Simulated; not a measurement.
# Pt(111) with 4 layers of random Pt-Al, 2x2: scattering by chemical disorder, part 2 of 2

Wanted: resistance against the alloy's length, first Pt(111) with 4 layers of random Pt-Al, 2x2.

unnamed code; plane-wave DFT, PBE, PAW files; ballistic transport by layer matching (Landauer), zero bias; PAW set soft_1.

So far. Step 2 (With 4 alloy layers): Over the solved energies the transmission per spin lies between 2.06 and 2.19, out of 6.75 channels of the lead on average (up to 7.1). The log calls the step of a lead's potential too much.

**3. With 8 alloy layers**

System of this step: Pt(111) with 8 layers of random Pt-Al, 2x2. The cell holds 56 atoms: 48 Pt and 8 Al. Its edges and angles: a = 5.546 Å, b = 5.546 Å, c = 31.740 Å, α = 87.5°, β = 92.5°, γ = 120.0°. It derives from Pt. Regions: lead, 24 atoms (24 Pt); scattering region, 32 atoms (24 Pt and 8 Al). The structure is stacked along c, and the current runs across the ab planes.

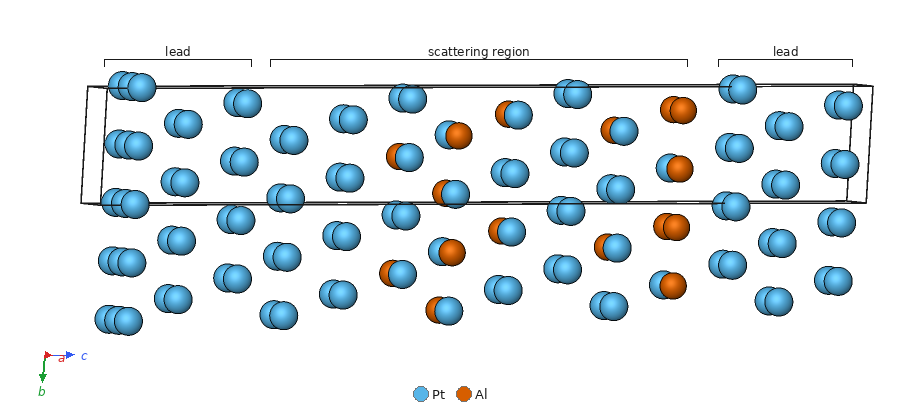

The cell of this step (platinum blue, aluminium orange). 1×2×1 cells are drawn. Some periodic images of atoms are drawn too.

input.yaml

```yaml
crystal:
  lattice:
    - [5.5462627489, 0.0, 0.0]
    - [-2.7731313745, 4.8032044366, 0.0]
    - [-1.3865656872, 0.8005340728, 31.6995319999]
  atoms:
    - { symbol: Pt, position: [0.005952381, 0.994047619, 0.0357142857] }
    - { symbol: Pt, position: [0.005952381, 0.494047619, 0.0357142857] }
    - { symbol: Pt, position: [0.505952381, 0.994047619, 0.0357142857] }
    - { symbol: Pt, position: [0.505952381, 0.494047619, 0.0357142857] }
    - { symbol: Pt, position: [0.1845238095, 0.3154761905, 0.1071428571] }
    - { symbol: Pt, position: [0.1845238095, 0.8154761905, 0.1071428571] }
    - { symbol: Pt, position: [0.6845238095, 0.3154761905, 0.1071428571] }
    - { symbol: Pt, position: [0.6845238095, 0.8154761905, 0.1071428571] }
    - { symbol: Pt, position: [0.3630952381, 0.1369047619, 0.1785714286] }
    - { symbol: Pt, position: [0.3630952381, 0.6369047619, 0.1785714286] }
    - { symbol: Pt, position: [0.8630952381, 0.1369047619, 0.1785714286] }
    - { symbol: Pt, position: [0.8630952381, 0.6369047619, 0.1785714286] }
    - { symbol: Pt, position: [0.0416666667, 0.9583333333, 0.25] }
    - { symbol: Pt, position: [0.0416666667, 0.4583333333, 0.25] }
    - { symbol: Pt, position: [0.5416666667, 0.9583333333, 0.25] }
    - { symbol: Pt, position: [0.5416666667, 0.4583333333, 0.25] }
    - { symbol: Pt, position: [0.2202380952, 0.2797619048, 0.3214285714] }
    - { symbol: Pt, position: [0.2202380952, 0.7797619048, 0.3214285714] }
    - { symbol: Pt, position: [0.7202380952, 0.2797619048, 0.3214285714] }
    - { symbol: Pt, position: [0.7202380952, 0.7797619048, 0.3214285714] }
    - { symbol: Pt, position: [0.3988095238, 0.1011904762, 0.3928571429] }
    - { symbol: Al, position: [0.3988095238, 0.6011904762, 0.3928571429] }
    - { symbol: Pt, position: [0.8988095238, 0.1011904762, 0.3928571429] }
    - { symbol: Pt, position: [0.8988095238, 0.6011904762, 0.3928571429] }
    - { symbol: Al, position: [0.0773809524, 0.9226190476, 0.4642857143] }
    - { symbol: Pt, position: [0.0773809524, 0.4226190476, 0.4642857143] }
    - { symbol: Pt, position: [0.5773809524, 0.9226190476, 0.4642857143] }
    - { symbol: Al, position: [0.5773809524, 0.4226190476, 0.4642857143] }
    - { symbol: Al, position: [0.255952381, 0.244047619, 0.5357142857] }
    - { symbol: Pt, position: [0.255952381, 0.744047619, 0.5357142857] }
    - { symbol: Pt, position: [0.755952381, 0.244047619, 0.5357142857] }
    - { symbol: Pt, position: [0.755952381, 0.744047619, 0.5357142857] }
    - { symbol: Pt, position: [0.4345238095, 0.0654761905, 0.6071428571] }
    - { symbol: Pt, position: [0.4345238095, 0.5654761905, 0.6071428571] }
    - { symbol: Pt, position: [0.9345238095, 0.0654761905, 0.6071428571] }
    - { symbol: Pt, position: [0.9345238095, 0.5654761905, 0.6071428571] }
    - { symbol: Pt, position: [0.1130952381, 0.8869047619, 0.6785714286] }
    - { symbol: Al, position: [0.1130952381, 0.3869047619, 0.6785714286] }
    - { symbol: Pt, position: [0.6130952381, 0.8869047619, 0.6785714286] }
    - { symbol: Pt, position: [0.6130952381, 0.3869047619, 0.6785714286] }
    - { symbol: Al, position: [0.2916666667, 0.2083333333, 0.75] }
    - { symbol: Pt, position: [0.2916666667, 0.7083333333, 0.75] }
    - { symbol: Al, position: [0.7916666667, 0.2083333333, 0.75] }
    - { symbol: Al, position: [0.7916666667, 0.7083333333, 0.75] }
    - { symbol: Pt, position: [0.4702380952, 0.0297619048, 0.8214285714] }
    - { symbol: Pt, position: [0.4702380952, 0.5297619048, 0.8214285714] }
    - { symbol: Pt, position: [0.9702380952, 0.0297619048, 0.8214285714] }
    - { symbol: Pt, position: [0.9702380952, 0.5297619048, 0.8214285714] }
    - { symbol: Pt, position: [0.1488095238, 0.8511904762, 0.8928571429] }
    - { symbol: Pt, position: [0.1488095238, 0.3511904762, 0.8928571429] }
    - { symbol: Pt, position: [0.6488095238, 0.8511904762, 0.8928571429] }
    - { symbol: Pt, position: [0.6488095238, 0.3511904762, 0.8928571429] }
    - { symbol: Pt, position: [0.3273809524, 0.1726190476, 0.9642857143] }
    - { symbol: Pt, position: [0.3273809524, 0.6726190476, 0.9642857143] }
    - { symbol: Pt, position: [0.8273809524, 0.1726190476, 0.9642857143] }
    - { symbol: Pt, position: [0.8273809524, 0.6726190476, 0.9642857143] }
kpoints:
  mp_grid: { grid: [5, 5, 1] }
hamiltonian:
  xc: pbe
  pseudopotentials: { kind: paw, paw: { folder: soft_1 } }
scf:
  occupations: { method: fermi_dirac, width: 0.1 }
output:
  transmission:
    leads: [[0, 4]]
    kmesh: [10, 10]
    e_range: [-0.05, 0.05]
    de: 0.05
  write_potential: true
  write_density: true
  volumetric_format: npy
```

On the command line:

```console
$ dft run input.yaml --threads 4 --pin off --max-ram 15360MiB --backend cpu --events-out ev --progress --plain --runs-dir out
```

Numbers of over 12 decimals in the logs are rounded to 6 here.

What it wrote:

```text
[...]
Crystal: 56 atoms, lattice volume = 844.470 Å³
Basis set: ecut = 420 eV, 16521 PW (Γ)
Bands: 533, of which v1, the nominal top of the filled ones, is band 444 counted from 1 (443 counted from 0)
Symmetry: 1 space group operations
[...]
k-points: 13 of 25 (time reversal used)
[...]
SCF iter   1: F=—  HF=-605526.911908 eV  |F-HF|=—  |Δ(HF+E_count)|=         —  Δρ=9.65e-2  dr2=3.99e2  ethr=3.10e-3  ⟨swp⟩=5.0  Hψ=21977  notcnv=0  defer=288
[...]
SCF iter  12: F=-605501.339538 eV  HF=-605501.339538 eV  |F-HF|=2.04e-8  |Δ(HF+E_count)|=   5.59e-9  Δρ=2.92e-7  dr2=2.09e-8  ethr=1.13e-11  ⟨swp⟩=8.2  Hψ=18112  notcnv=0
SCF 1 converged in 12 iterations: F = -605501.339538 eV  dr2 = 2.09e-8
[...]
transmission: 300 of 2964 steps passed
transmission: 594 of 2964 steps passed
[...]
transmission: 2964 of 2964 steps passed
SCF converged after 12 iterations
Free energy (F): -605501.339538 eV
[...]
Internal energy: -605499.173073 eV  (E = F + TS)
E sigma→0 (E₀):  -605500.256305 eV
Entropy (-TS):   -2.166465 eV (-38.687 meV/atom)
Fermi energy:    21.375682 eV
[...]
--- Band table (eV; the first three rows and the last of 13) ---
  k-point 0: bands = [... 440 lower, 21.5735, 21.5774, 21.5974, 21.6135, 21.6142, 21.6209, 21.6350, 21.6479, ... 85 higher]
  k-point 1: bands = [... 440 lower, 21.3056, 21.3302, 21.3479, 21.3569, 21.3661, 21.4119, 21.4465, 21.4753, ... 85 higher]
  k-point 2: bands = [... 440 lower, 21.2929, 21.3379, 21.3622, 21.3766, 21.4041, 21.4353, 21.4891, 21.5121, ... 85 higher]
  k-point 12: bands = [... 440 lower, 21.2234, 21.2380, 21.2784, 21.3271, 21.3781, 21.4014, 21.4225, 21.4388, ... 85 higher]
--- Transmission ---
  basis      : 241 plane waves across, 57 finite elements along
  points     : 52, standing for a mesh of 10 x 10
[...]
channels       : 6.890000e0 a spin
[...]
junction   : crystal 0 to crystal 0, 2.96 to 32.40 Å
    transmission   : 1.323930e0 a spin
[...]
```

The job ended after 14 min (4 threads of Arm Neoverse V2, shared host; peak memory 8.7 GiB).

This step gave:

| Item | Value |
| --- | --- |
| free energy | -605501.3395 eV |
| energy at zero smearing | -605500.2563 eV |
| Fermi energy | 21.38 eV |
| transmission per spin nearest the Fermi level | 1.324 |
| open channels per spin nearest the Fermi level | 6.89 |
| step of the lead's potential | 24.3 meV |

Per spin. The transmission, zone mean by energy, zero at the Fermi level:

| energy (eV) | transmission, zone mean |
| --- | --- |
| -0.0500 | 1.39 |
| 0.0000 | 1.32 |
| 0.0500 | 1.30 |

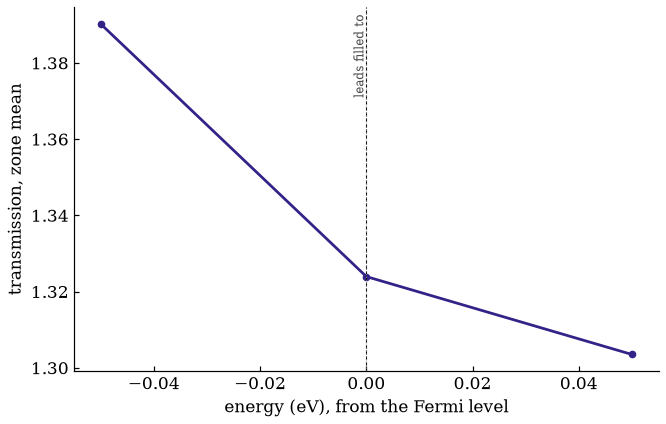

Transmission, zone mean against energy.

Over the solved energies the transmission per spin lies between 1.30 and 1.39, out of 6.73 channels of the lead on average (up to 7.06).

**4. With 12 alloy layers**

System of this step: Pt(111) with 12 layers of random Pt-Al, 2x2. The cell holds 72 atoms: 60 Pt and 12 Al. Its edges and angles: a = 5.546 Å, b = 5.546 Å, c = 40.757 Å, α = 90.0°, β = 90.0°, γ = 120.0°. It derives from Pt. Regions: lead, 24 atoms (24 Pt); scattering region, 48 atoms (36 Pt and 12 Al). The structure is stacked along c, and the current runs across the ab planes.

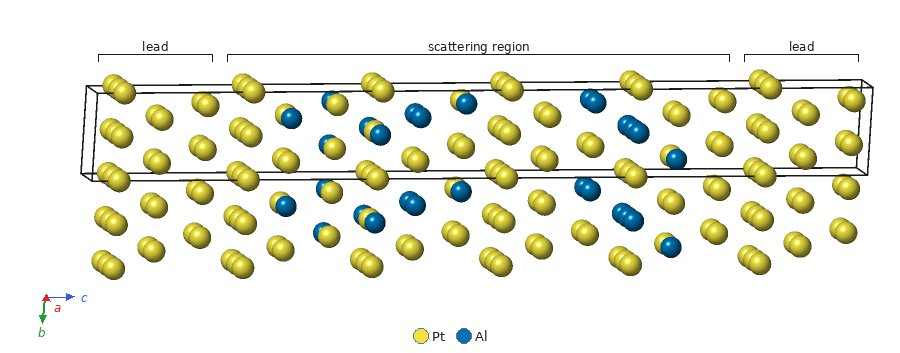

The cell of this step (platinum yellow, aluminium blue). 1×2×1 cells are drawn. Some periodic images of atoms are drawn too.

input.yaml

```yaml
crystal:
  lattice:
    - [5.5462627489, 0.0, 0.0]
    - [-2.7731313745, 4.8032044366, 0.0]
    - [0.0, 0.0, 40.7565411427]
  atoms:
    - { symbol: Pt, position: [0.0, 0.0, 0.0277777778] }
    - { symbol: Pt, position: [0.0, 0.5, 0.0277777778] }
    - { symbol: Pt, position: [0.5, 0.0, 0.0277777778] }
    - { symbol: Pt, position: [0.5, 0.5, 0.0277777778] }
    - { symbol: Pt, position: [0.1666666667, 0.3333333333, 0.0833333333] }
    - { symbol: Pt, position: [0.1666666667, 0.8333333333, 0.0833333333] }
    - { symbol: Pt, position: [0.6666666667, 0.3333333333, 0.0833333333] }
    - { symbol: Pt, position: [0.6666666667, 0.8333333333, 0.0833333333] }
    - { symbol: Pt, position: [0.3333333333, 0.1666666667, 0.1388888889] }
    - { symbol: Pt, position: [0.3333333333, 0.6666666667, 0.1388888889] }
    - { symbol: Pt, position: [0.8333333333, 0.1666666667, 0.1388888889] }
    - { symbol: Pt, position: [0.8333333333, 0.6666666667, 0.1388888889] }
    - { symbol: Pt, position: [0.0, 0.0, 0.1944444444] }
    - { symbol: Pt, position: [0.0, 0.5, 0.1944444444] }
    - { symbol: Pt, position: [0.5, 0.0, 0.1944444444] }
    - { symbol: Pt, position: [0.5, 0.5, 0.1944444444] }
    - { symbol: Pt, position: [0.1666666667, 0.3333333333, 0.25] }
    - { symbol: Pt, position: [0.1666666667, 0.8333333333, 0.25] }
    - { symbol: Al, position: [0.6666666667, 0.3333333333, 0.25] }
    - { symbol: Pt, position: [0.6666666667, 0.8333333333, 0.25] }
    - { symbol: Al, position: [0.3333333333, 0.1666666667, 0.3055555556] }
    - { symbol: Al, position: [0.3333333333, 0.6666666667, 0.3055555556] }
    - { symbol: Pt, position: [0.8333333333, 0.1666666667, 0.3055555556] }
    - { symbol: Pt, position: [0.8333333333, 0.6666666667, 0.3055555556] }
    - { symbol: Pt, position: [0.0, 0.0, 0.3611111111] }
    - { symbol: Al, position: [0.0, 0.5, 0.3611111111] }
    - { symbol: Pt, position: [0.5, 0.0, 0.3611111111] }
    - { symbol: Pt, position: [0.5, 0.5, 0.3611111111] }
    - { symbol: Al, position: [0.1666666667, 0.3333333333, 0.4166666667] }
    - { symbol: Pt, position: [0.1666666667, 0.8333333333, 0.4166666667] }
    - { symbol: Al, position: [0.6666666667, 0.3333333333, 0.4166666667] }
    - { symbol: Pt, position: [0.6666666667, 0.8333333333, 0.4166666667] }
    - { symbol: Pt, position: [0.3333333333, 0.1666666667, 0.4722222222] }
    - { symbol: Pt, position: [0.3333333333, 0.6666666667, 0.4722222222] }
    - { symbol: Al, position: [0.8333333333, 0.1666666667, 0.4722222222] }
    - { symbol: Pt, position: [0.8333333333, 0.6666666667, 0.4722222222] }
    - { symbol: Pt, position: [0.0, 0.0, 0.5277777778] }
    - { symbol: Pt, position: [0.0, 0.5, 0.5277777778] }
    - { symbol: Pt, position: [0.5, 0.0, 0.5277777778] }
    - { symbol: Pt, position: [0.5, 0.5, 0.5277777778] }
    - { symbol: Pt, position: [0.1666666667, 0.3333333333, 0.5833333333] }
    - { symbol: Pt, position: [0.1666666667, 0.8333333333, 0.5833333333] }
    - { symbol: Pt, position: [0.6666666667, 0.3333333333, 0.5833333333] }
    - { symbol: Pt, position: [0.6666666667, 0.8333333333, 0.5833333333] }
    - { symbol: Al, position: [0.3333333333, 0.1666666667, 0.6388888889] }
    - { symbol: Pt, position: [0.3333333333, 0.6666666667, 0.6388888889] }
    - { symbol: Al, position: [0.8333333333, 0.1666666667, 0.6388888889] }
    - { symbol: Pt, position: [0.8333333333, 0.6666666667, 0.6388888889] }
    - { symbol: Pt, position: [0.0, 0.0, 0.6944444444] }
    - { symbol: Al, position: [0.0, 0.5, 0.6944444444] }
    - { symbol: Pt, position: [0.5, 0.0, 0.6944444444] }
    - { symbol: Al, position: [0.5, 0.5, 0.6944444444] }
    - { symbol: Pt, position: [0.1666666667, 0.3333333333, 0.75] }
    - { symbol: Pt, position: [0.1666666667, 0.8333333333, 0.75] }
    - { symbol: Pt, position: [0.6666666667, 0.3333333333, 0.75] }
    - { symbol: Al, position: [0.6666666667, 0.8333333333, 0.75] }
    - { symbol: Pt, position: [0.3333333333, 0.1666666667, 0.8055555556] }
    - { symbol: Pt, position: [0.3333333333, 0.6666666667, 0.8055555556] }
    - { symbol: Pt, position: [0.8333333333, 0.1666666667, 0.8055555556] }
    - { symbol: Pt, position: [0.8333333333, 0.6666666667, 0.8055555556] }
    - { symbol: Pt, position: [0.0, 0.0, 0.8611111111] }
    - { symbol: Pt, position: [0.0, 0.5, 0.8611111111] }
    - { symbol: Pt, position: [0.5, 0.0, 0.8611111111] }
    - { symbol: Pt, position: [0.5, 0.5, 0.8611111111] }
    - { symbol: Pt, position: [0.1666666667, 0.3333333333, 0.9166666667] }
    - { symbol: Pt, position: [0.1666666667, 0.8333333333, 0.9166666667] }
    - { symbol: Pt, position: [0.6666666667, 0.3333333333, 0.9166666667] }
    - { symbol: Pt, position: [0.6666666667, 0.8333333333, 0.9166666667] }
    - { symbol: Pt, position: [0.3333333333, 0.1666666667, 0.9722222222] }
    - { symbol: Pt, position: [0.3333333333, 0.6666666667, 0.9722222222] }
    - { symbol: Pt, position: [0.8333333333, 0.1666666667, 0.9722222222] }
    - { symbol: Pt, position: [0.8333333333, 0.6666666667, 0.9722222222] }
kpoints:
  mp_grid: { grid: [5, 5, 1] }
hamiltonian:
  xc: pbe
  pseudopotentials: { kind: paw, paw: { folder: soft_1 } }
scf:
  occupations: { method: fermi_dirac, width: 0.1 }
output:
  transmission:
    leads: [[0, 4]]
    kmesh: [10, 10]
    e_range: [-0.05, 0.05]
    de: 0.05
  write_potential: true
  write_density: true
  volumetric_format: npy
```

What it wrote:

```text
[...]
Crystal: 72 atoms, lattice volume = 1085.747 Å³
Basis set: ecut = 420 eV, 21305 PW (Γ)
Bands: 670, of which v1, the nominal top of the filled ones, is band 558 counted from 1 (557 counted from 0)
Symmetry: 1 space group operations
[...]
k-points: 13 of 25 (time reversal used)
[...]
SCF iter   1: F=—  HF=-757988.749578 eV  |F-HF|=—  |Δ(HF+E_count)|=         —  Δρ=9.66e-2  dr2=6.22e2  ethr=3.10e-3  ⟨swp⟩=5.0  Hψ=27674  notcnv=0  defer=418
[...]
SCF iter  12: F=-757956.550182 eV  HF=-757956.550182 eV  |F-HF|=8.54e-8  |Δ(HF+E_count)|=   1.49e-8  Δρ=5.26e-7  dr2=8.72e-8  ethr=8.96e-12  ⟨swp⟩=8.0  Hψ=26484  notcnv=0
SCF 1 converged in 12 iterations: F = -757956.550182 eV  dr2 = 8.72e-8
[...]
transmission: 381 of 3796 steps passed
transmission: 761 of 3796 steps passed
[...]
transmission: 3796 of 3796 steps passed
SCF converged after 12 iterations
Free energy (F): -757956.550182 eV
[...]
Internal energy: -757953.958760 eV  (E = F + TS)
E sigma→0 (E₀):  -757955.254471 eV
Entropy (-TS):   -2.591422 eV (-35.992 meV/atom)
Fermi energy:    21.043126 eV
[...]
--- Band table (eV; the first three rows and the last of 13) ---
  k-point 0: bands = [... 554 lower, 21.2350, 21.2425, 21.2502, 21.2687, 21.2902, 21.2947, 21.3007, 21.3094, ... 108 higher]
  k-point 1: bands = [... 554 lower, 21.0007, 21.0172, 21.0205, 21.0607, 21.0927, 21.1143, 21.1444, 21.1699, ... 108 higher]
  k-point 2: bands = [... 554 lower, 21.0123, 21.0361, 21.0632, 21.0711, 21.0909, 21.1457, 21.1565, 21.1633, ... 108 higher]
  k-point 12: bands = [... 554 lower, 20.9022, 20.9415, 20.9503, 20.9975, 21.0367, 21.0605, 21.0771, 21.1028, ... 108 higher]
--- Transmission ---
  basis      : 241 plane waves across, 73 finite elements along
  points     : 52, standing for a mesh of 10 x 10
[...]
channels       : 6.890000e0 a spin
[...]
junction   : crystal 0 to crystal 0, 0.70 to 39.19 Å
    transmission   : 1.034453e0 a spin
[...]
```

It took 23 min on 4 threads; peak memory 9.6 GiB.

Numbers from this step:

- free energy: -757956.5502 eV
- energy at zero smearing: -757955.2545 eV
- Fermi energy: 21.04 eV
- transmission per spin nearest the Fermi level: 1.034
- step of the lead's potential: 16 meV

Per spin. Transmission, zone mean against energy, zero at the Fermi level:

| energy (eV) | transmission, zone mean |
| --- | --- |
| -0.0500 | 0.995 |
| 0.0000 | 1.03 |
| 0.0500 | 1.08 |

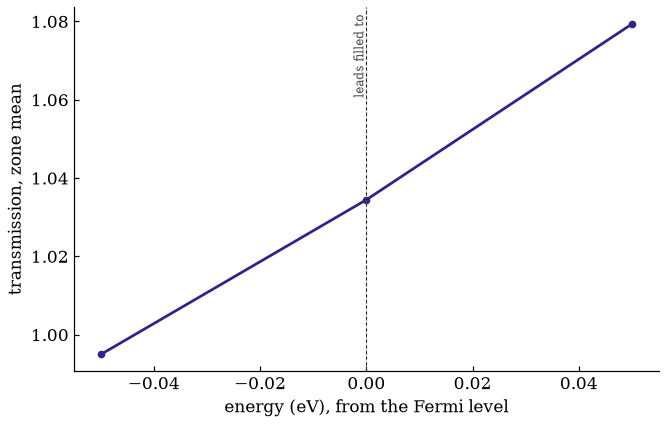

Transmission, zone mean against energy.

Over the solved energies the transmission per spin lies between 0.995 and 1.08, out of 6.75 channels of the lead on average (up to 7.14).

**5. The fit**

This step: plane-wave DFT, PBE, PAW files; ballistic transport by layer matching (Landauer), zero bias; residual resistivity from the slope of the area resistance, atoms on the host's lattice; PAW set soft_1.

Numbers from this step:

| Quantity | Value |
| --- | --- |
| resistivity | 94.18 µΩ cm |
| intercept | 0.2830 fΩ m² |
| scatter about the fit | 0.04754 fΩ m² |

Resistance, by row:

| run | length (Å) | T | channels N | RA (fΩ m²) |
| --- | --- | --- | --- | --- |
| n4 | 9.057 | 2.133 | 6.747 | 1.102 |
| n8 | 18.11 | 1.339 | 6.727 | 2.056 |
| n12 | 27.17 | 1.036 | 6.747 | 2.808 |

The area resistance by length of the alloy:

| length of the alloy (Å) | area resistance (fΩ m²) |
| --- | --- |
| 9.06 | 1.10 |
| 18.11 | 2.06 |
| 27.17 | 2.81 |

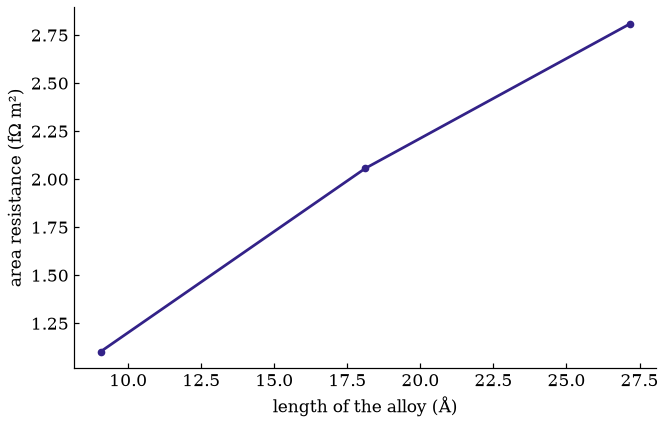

Area resistance against length of the alloy.

The area resistance goes from 1.1 to 2.8 fΩ m² between 9.1 and 27.2 Å, a slope of 94 µΩ cm.

By hand from the end points: (2.808 − 1.102) fΩ m² / (27.17 − 9.06) Å = 94 µΩ cm, since 1 fΩ m² per Å is 1000 µΩ cm.

**6. Results**

- resistivity from the slope: 94.2 µΩ cm
- area resistance over 9.06 Å: 1.10 fΩ m²
- area resistance over 18.1 Å: 2.06 fΩ m²
- area resistance over 27.2 Å: 2.81 fΩ m²

What this shows: The slope gives 94 µΩ cm. The points scatter by 0.048 fΩ m² about the line, with one random draw a length in a 2x2 cell, so the slope is a rough value. Read with a model of isotropic scattering on a spherical Fermi surface and the lead's 2.0×10¹⁵ S/m², this slope means a mean free path near 4.1 Å; over these lengths the model's slope is within 3 % of its bulk resistivity, though a free path of a few ångströms strains the picture. The atoms sit on the host's lattice, so scattering by size misfit is left out. Spin-orbit coupling is left out, which matters for Pt. A lead's potential steps by up to 30 meV from period to period, which the log calls too much, so longer leads could move the result.

[Logs are printed without paths, hosts, clocks, repeated set-up lines and the standing remarks that a program may print on its own settings, such as how far it seeks lower states.]

[Hosts, paths, dates, database ids (printed as entryN), source tags and the programs' standing remarks are cut or masked in the printed files.]
